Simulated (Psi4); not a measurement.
**Geometry relaxation, with input and output: BF2 (part 1 of 3)**

The run: geometry relaxation of BF2, multiplicity 2. Method and program: PBE/def2-SVP, UKS, dispersion D3(BJ) (Psi4 1.11).

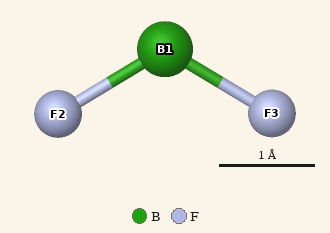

*The input geometry (ball-and-stick view, seen at a tilt; atoms are numbered from 1 in the order of the input).*

Bond lengths as drawn: B–F 1.32 Å.

### The input (job.py)
```python
import psi4

psi4.set_memory(1600000000)
psi4.set_num_threads(1)
psi4.set_output_file('output.dat', False)

with open('bf2.xyz') as f:
    atoms = ''.join(f.readlines()[2:])
mol = psi4.geometry('0 2\n' + atoms + 'symmetry c1')

psi4.set_options({
    'basis': 'def2-SVP',
    'reference': 'uks',
    'geom_maxiter': 50,
})

energy_value = psi4.optimize("PBE-D3(BJ)", molecule=mol)
print('E =', round(energy_value, 9))
print(mol.to_string(dtype='xyz', units='Angstrom'))
```

### File bf2.xyz
```
3
BF2
B      0.622000    -0.329200    -0.878400
F      0.153600    -1.179500    -1.766600
F      1.841700     0.131700    -1.054100
```

Machine: 1 thread of Intel Xeon @ 2.50GHz (Skylake/Cascade Lake), 96 GiB of memory available, shared host.

Run as:
```bash
python job.py
```

### Output
```
Psi4 1.11 release

gradient() will perform analytic gradient computation.

   => Loading Basis Set <=

    Name: DEF2-SVP
    Role: ORBITAL
    Keyword: BASIS

   => PBE-D3(BJ): Empirical Dispersion <=

        s6 =       1.000000
        s8 =       0.787500
        a1 =       0.428900
        a2 =       4.440700

         ---------------------------------------------------------
                                   SCF
                              UKS Reference
                        1 Threads,   1525 MiB Core
         ---------------------------------------------------------

  ==> Geometry <==

    Molecular point group: c1
    Full point group: Cs

    Geometry (in Angstrom), charge = 0, multiplicity = 2:

       Center              X                  Y                   Z               Mass
    ------------   -----------------  -----------------  -----------------  -----------------
         B           -0.424115091959     0.312825359687     0.000000000000    11.009305360000
         F            0.791704222022     0.815907148020    -0.000000000000    18.998403162730
         F           -0.545935537403    -0.997185010146     0.000000000000    18.998403162730

  Running in c1 symmetry.

  Rotational constants: A =      4.27470  B =      0.34957  C =      0.32315 [cm^-1]
  Rotational constants: A = 128152.22662  B =  10479.93474  C =   9687.70131 [MHz]
  Nuclear repulsion =   55.221375680648023

  Charge       = 0
  Multiplicity = 2
  Electrons    = 23
  Nalpha       = 12
  Nbeta        = 11

  ==> Algorithm <==

  SCF Algorithm Type is DF.
  DIIS enabled.
  MOM disabled.
  Fractional occupation disabled.
  Guess Type is SAD.
  Energy threshold   = 1.00e-08
  Density threshold  = 1.00e-08
  Integral threshold = 1.00e-12

  ==> Primary Basis <==

  Basis Set: DEF2-SVP
    Blend: DEF2-SVP
    Number of shells: 18
    Number of basis functions: 42
    Number of Cartesian functions: 45
    Spherical Harmonics?: true
    Max angular momentum: 2

  ==> DFT Potential <==

   => LibXC <=

    Version 7.1.2

   => Composite Functional: PBE-D3BJ2B <=

    PBE GGA Exchange-Correlation Functional

    Deriv               =              1
    GGA                 =           TRUE
    Meta                =          FALSE

    Exchange Hybrid     =          FALSE
    MP2 Hybrid          =          FALSE

   => Exchange Functionals <=

    1.0000     XC_GGA_X_PBE

   => Correlation Functionals <=

    1.0000     XC_GGA_C_PBE

   => LibXC Density Thresholds  <==

    XC_GGA_C_PBE:  1.00E-12
    XC_GGA_X_PBE:  1.00E-15

   => Molecular Quadrature <=

    Radial Scheme          =       TREUTLER
    Pruning Scheme         =           NONE
    Nuclear Scheme         =       TREUTLER

    Blocking Scheme        =         OCTREE
    BS radius alpha        =              1
    Pruning alpha          =              1
    Radial Points          =             75
    Spherical Points       =            302
    Total Points           =          65764
    Total Blocks           =            555
    Max Points             =            252
    Max Functions          =             41
    Weights Tolerance      =       1.00E-15

   => Loading Basis Set <=

    Name: (DEF2-SVP AUX)
    Role: JKFIT
    Keyword: DF_BASIS_SCF

  ==> Integral Setup <==

  DFHelper Memory: AOs need 0.004 GiB; user supplied 1.046 GiB.
  SCF_SUBTYPE=INCORE selected. In-core MEM_DF algorithm will be used.
  Using in-core AOs.

  ==> MemDFJK: Density-Fitted J/K Matrices <==

    J tasked:                   Yes
    K tasked:                    No
    wK tasked:                   No
    Memory [MiB]:              1070
    Algorithm:                 Core
    Schwarz Cutoff:           1E-12
    Mask sparsity (%):       0.1134
    Fitting Condition:        1E-10

   => Auxiliary Basis Set <=

  Basis Set: (DEF2-SVP AUX)
    Blend: DEF2-UNIVERSAL-JKFIT
    Number of shells: 75
    Number of basis functions: 229
    Number of Cartesian functions: 275
    Spherical Harmonics?: true
    Max angular momentum: 4

  Cached 100.0% of DFT collocation blocks in 0.072 [GiB].

  Minimum eigenvalue in the overlap matrix is 2.7890205176E-02.
  Reciprocal condition number of the overlap matrix is 8.4439154534E-03.
    Using symmetric orthogonalization.

  ==> Pre-Iterations <==

  SCF Guess: Superposition of Atomic Densities via on-the-fly atomic UHF (no occupation information).

   -------------------------
    Irrep   Nso     Nmo
   -------------------------
     A         42      42
   -------------------------
    Total      42      42
   -------------------------

  ==> Iterations <==

                           Total Energy        Delta E     RMS |[F,P]|

   @DF-UKS iter SAD:  -223.81687674437205   -2.23817e+02   0.00000e+00
   @DF-UKS iter   1:  -224.11276081529459   -2.95884e-01   9.94370e-03 ADIIS/DIIS
   @DF-UKS iter   2:  -224.00808125444365    1.04680e-01   1.69301e-02 ADIIS/DIIS
   @DF-UKS iter   3:  -224.16519661051314   -1.57115e-01   1.74312e-03 ADIIS/DIIS
   @DF-UKS iter   4:  -224.16790677863648   -2.71017e-03   9.54001e-05 DIIS
   @DF-UKS iter   5:  -224.16791402865206   -7.25002e-06   1.82391e-05 DIIS
   @DF-UKS iter   6:  -224.16791438750136   -3.58849e-07   4.02139e-06 DIIS
   @DF-UKS iter   7:  -224.16791438640266    1.09870e-09   5.40989e-06 DIIS
   @DF-UKS iter   8:  -224.16791440399038   -1.75877e-08   5.83409e-07 DIIS
   @DF-UKS iter   9:  -224.16791440427124   -2.80863e-10   9.40486e-08 DIIS
   @DF-UKS iter  10:  -224.16791440427727   -6.02540e-12   1.71289e-08 DIIS
   @DF-UKS iter  11:  -224.16791440427727    0.00000e+00   1.59748e-09 DIIS
  Energy and wave function converged.

  ==> Post-Iterations <==

   Electrons on quadrature grid:
      Nalpha   =   12.0000008499 ; deviation = 8.499e-07
      Nbeta    =   11.0000015411 ; deviation = 1.541e-06
      Ntotal   =   23.0000023911 ; deviation = 2.391e-06

   @Spin Contamination Metric:   1.874989398E-03
   @S^2 Expected:                7.500000000E-01
   @S^2 Observed:                7.518749894E-01
   @S   Expected:                5.000000000E-01
   @S   Observed:                5.000000000E-01

    Orbital Energies [Eh]
    ---------------------

    Alpha Occupied:

       1A    -24.299431     2A    -24.299394     3A     -6.645856
       4A     -1.135098     5A     -1.106610     6A     -0.525826
       7A     -0.488419     8A     -0.447119     9A     -0.441991
      10A     -0.391790    11A     -0.374808    12A     -0.210835

    Alpha Virtual:

      13A     -0.060021    14A      0.098761    15A      0.112118
      16A      0.197493    17A      0.233273    18A      0.373488
      19A      0.404345    20A      0.935497    21A      0.947481
      22A      0.978281    23A      1.010884    24A      1.016439
      25A      1.158953    26A      1.193449    27A      1.216755
      28A      1.231935    29A      1.389740    30A      1.414372
      31A      1.545356    32A      1.640208    33A      2.917542
      34A      2.922682    35A      2.928359    36A      2.957603
      37A      3.037198    38A      3.151582    39A      3.269504
      40A      3.441845    41A      3.638220    42A      3.714977

    Beta Occupied:

       1A    -24.297338     2A    -24.297301     3A     -6.633476
       4A     -1.130939     5A     -1.102247     6A     -0.520701
       7A     -0.481352     8A     -0.442025     9A     -0.426711
      10A     -0.390894    11A     -0.370557

    Beta Virtual:

      12A     -0.116597    13A     -0.019420    14A      0.114950
      15A      0.136536    16A      0.258136    17A      0.258287
      18A      0.386246    19A      0.440639    20A      0.995081
      21A      0.999692    22A      1.003178    23A      1.022751
      24A      1.025481    25A      1.173270    26A      1.215518
      27A      1.225699    28A      1.243778    29A      1.422052
      30A      1.425332    31A      1.552903    32A      1.669519
      33A      2.919049    34A      2.924013    35A      2.932200
      36A      2.961605    37A      3.048933    38A      3.154574
      39A      3.278549    40A      3.452007    41A      3.644705
      42A      3.724701

    Final Occupation by Irrep:
              A
    DOCC [    11 ]
    SOCC [     1 ]
    NA   [    12 ]
    NB   [    11 ]

  @DF-UKS Final Energy:  -224.16791440427727

   => Energetics <=

    Nuclear Repulsion Energy =             55.2213756806480234
    One-Electron Energy =                -420.6642991805243241
    Two-Electron Energy =                 166.0149550340797759
    DFT Exchange-Correlation Energy =     -24.7392190576584774
    Empirical Dispersion Energy =          -0.0007268808222460
    VV10 Nonlocal Energy =                  0.0000000000000000
    Total Energy =                       -224.1679144042772691

  UHF NO Occupations:
  HONO-2 :   10  A 1.9997513
  HONO-1 :   11  A 1.9994022
  HONO-0 :   12  A 1.0000000
  LUNO+0 :   13  A 0.0005978
  LUNO+1 :   14  A 0.0002487
  LUNO+2 :   15  A 0.0000792
  LUNO+3 :   16  A 0.0000050

Computation Completed

Properties will be evaluated at   0.000000,   0.000000,   0.000000 [a0]

Properties computed using the SCF density matrix

 Multipole Moments:

 ------------------------------------------------------------------------------------
     Multipole            Electronic (a.u.)      Nuclear  (a.u.)        Total (a.u.)
 ------------------------------------------------------------------------------------

 L = 1.  Multiply by 2.5417464519 to convert [e a0] to [Debye]
 Dipole X            :         -0.2320174            0.1726127           -0.0594047
 Dipole Y            :          0.1708738           -0.1273183            0.0435555
 Dipole Z            :         -0.0000000           -0.0000000           -0.0000000
 Magnitude           :                                                    0.0736614

 ------------------------------------------------------------------------------------

	total time  =          5 seconds =       0.08 minutes

         ------------------------------------------------------------
                                   SCF GRAD
         ------------------------------------------------------------

  ==> Geometry <==

    Molecular point group: c1
    Full point group: Cs

    Geometry (in Angstrom), charge = 0, multiplicity = 2:

       Center              X                  Y                   Z               Mass
    ------------   -----------------  -----------------  -----------------  -----------------
         B           -0.424115091959     0.312825359687     0.000000000000    11.009305360000
         F            0.791704222022     0.815907148020    -0.000000000000    18.998403162730
         F           -0.545935537403    -0.997185010146     0.000000000000    18.998403162730

  Nuclear repulsion =   55.221375680648023

  ==> Basis Set <==

  Basis Set: DEF2-SVP
    Blend: DEF2-SVP
    Number of shells: 18
    Number of basis functions: 42
    Number of Cartesian functions: 45
    Spherical Harmonics?: true
    Max angular momentum: 2

  ==> DFJKGrad: Density-Fitted SCF Gradients <==

    Gradient:                    1
    J tasked:                  Yes
    K tasked:                   No
    wK tasked:                  No
    Integrals threads:           1
    Memory [MiB]:             1144
    Schwarz Cutoff:          1E-12
    Fitting Condition:       1E-10

   => Auxiliary Basis Set <=

  Basis Set: (DEF2-SVP AUX)
    Blend: DEF2-UNIVERSAL-JKFIT
    Number of shells: 75
    Number of basis functions: 229
    Number of Cartesian functions: 275
    Spherical Harmonics?: true
    Max angular momentum: 4

   => Molecular Quadrature <=

    Radial Scheme          =       TREUTLER
    Pruning Scheme         =           NONE
    Nuclear Scheme         =       TREUTLER

    Blocking Scheme        =         OCTREE
    BS radius alpha        =              1
    Pruning alpha          =              1
    Radial Points          =             75
    Spherical Points       =            302
    Total Points           =          65764
    Total Blocks           =            555
    Max Points             =            252
    Max Functions          =             41
    Weights Tolerance      =       1.00E-15

  -Total Gradient:
     Atom            X                  Y                   Z
    ------   -----------------  -----------------  -----------------
       1       -0.004836374402     0.003463331769    -0.000000000000
       2       -0.001932068616    -0.007203429149    -0.000000000000
       3        0.006322059146     0.004068906795     0.000000000000

	total time  =          0 seconds =       0.00 minutes

    			-----------------------------------------

    			 OPTKING 3.0: for geometry optimizations

    			        with contributions from

    			-----------------------------------------

	                            ===> Fragment 1 <==

	 Z (Atomic Numbers)          Masses                          Geom
	       5.000000            11.009305         -0.80146137  0.59115425  0.00000000
	       9.000000            18.998403          1.49610415  1.54184105 -0.00000000
	       9.000000            18.998403         -1.03166865 -1.88440657  0.00000000

	 - Coordinate -           - BOHR/RAD -       - ANG/DEG -
	 R(1,2)           =         2.486486           1.315792
	 R(1,3)           =         2.486241           1.315662
	 B(2,1,3)         =         2.055851         117.791565

	        --- Internal Coordinate Step in ANG or DEG, aJ/ANG or AJ/DEG ---
	-------------------------------------------------------------------------------
	           Coordinate      Previous         Force          Change          New
	           ----------      --------        ------          ------        ------
	               R(1,2)       1.31579        0.03661        0.00373       1.31952
	               R(1,3)       1.31566        0.03742        0.00381       1.31947
	             B(2,1,3)     117.79156        0.00115        3.44888     121.24045
	-------------------------------------------------------------------------------

	                                 ==> Convergence Check <==

	Measures of convergence in internal coordinates in au.

	Criteria marked as inactive (o), active & met (*), and active & unmet ( ).

	----------------------------------------------------------------------------------------------~
	   Step    Total Energy     Delta E     Max Force     RMS Force      Max Disp      RMS Disp   ~
	----------------------------------------------------------------------------------------------~
	  Convergence Criteria     1.00e-06 *    3.00e-04 *             o    1.20e-03 *             o~
	----------------------------------------------------------------------------------------------~
	     1    -224.16791440   -2.24e+02      1.51e-02      9.46e-03 o    6.02e-02      3.52e-02 o  ~
	----------------------------------------------------------------------------------------------

Next Geometry in Ang
	Fragment 1 (Ang)

	    B  -0.4067376448   0.3000402684   0.0000000000
	    F   0.7967983415   0.8409948062  -0.0000000000
	    F  -0.5684071041  -1.0094875771   0.0000000000

    Structure for next step:
    Molecular point group: c1
    Full point group: Cs

    Geometry (in Angstrom), charge = 0, multiplicity = 2:

    B           -0.403904730276     0.297956011168     0.000000000000
    F            0.799631256057     0.838910548981    -0.000000000000
    F           -0.565574189583    -1.011571834390     0.000000000000

gradient() will perform analytic gradient computation.

  ==> Geometry <==

    Molecular point group: c1
    Full point group: Cs

    Geometry (in Angstrom), charge = 0, multiplicity = 2:

       Center              X                  Y                   Z               Mass
    ------------   -----------------  -----------------  -----------------  -----------------
         B           -0.403904730276     0.297956011168     0.000000000000    11.009305360000
         F            0.799631256057     0.838910548981    -0.000000000000    18.998403162730
         F           -0.565574189583    -1.011571834390     0.000000000000    18.998403162730

  Running in c1 symmetry.

  Rotational constants: A =      4.71277  B =      0.33559  C =      0.31328 [cm^-1]
  Rotational constants: A = 141285.29871  B =  10060.80708  C =   9392.00996 [MHz]
  Nuclear repulsion =   54.733729620913337

  Charge       = 0
  Multiplicity = 2
  Electrons    = 23
  Nalpha       = 12
  Nbeta        = 11

  ==> Algorithm <==

  SCF Algorithm Type is DF.
  DIIS enabled.
  MOM disabled.
  Fractional occupation disabled.
  Guess Type is READ.
  Energy threshold   = 1.00e-08
  Density threshold  = 1.00e-08
  Integral threshold = 1.00e-12

   => Molecular Quadrature <=

    Radial Scheme          =       TREUTLER
    Pruning Scheme         =           NONE
    Nuclear Scheme         =       TREUTLER

    Blocking Scheme        =         OCTREE
    BS radius alpha        =              1
    Pruning alpha          =              1
    Radial Points          =             75
    Spherical Points       =            302
    Total Points           =          65789
    Total Blocks           =            554
    Max Points             =            255
    Max Functions          =             41
    Weights Tolerance      =       1.00E-15

   => Loading Basis Set <=

    Name: DEF2-SVP
    Role: ORBITAL
    Keyword: BASIS

  Reading orbitals from file scr/output.default.962988.180.npy, no projection.

   => Auxiliary Basis Set <=

  Basis Set: (DEF2-SVP AUX)
    Blend: DEF2-UNIVERSAL-JKFIT
    Number of shells: 75
    Number of basis functions: 229
    Number of Cartesian functions: 275
    Spherical Harmonics?: true
    Max angular momentum: 4

  Cached 100.0% of DFT collocation blocks in 0.072 [GiB].

  Minimum eigenvalue in the overlap matrix is 2.7920242261E-02.
  Reciprocal condition number of the overlap matrix is 8.5078750112E-03.
    Using symmetric orthogonalization.

  ==> Pre-Iterations <==

  SCF Guess: Orbitals guess was supplied from a previous computation.
```

Timing: the Psi4 run behind this (3 atoms in its input) needed 12 s of wall time on one thread of Intel Xeon Platinum 8259CL (Skylake/Cascade Lake). The machine was shared with other jobs.
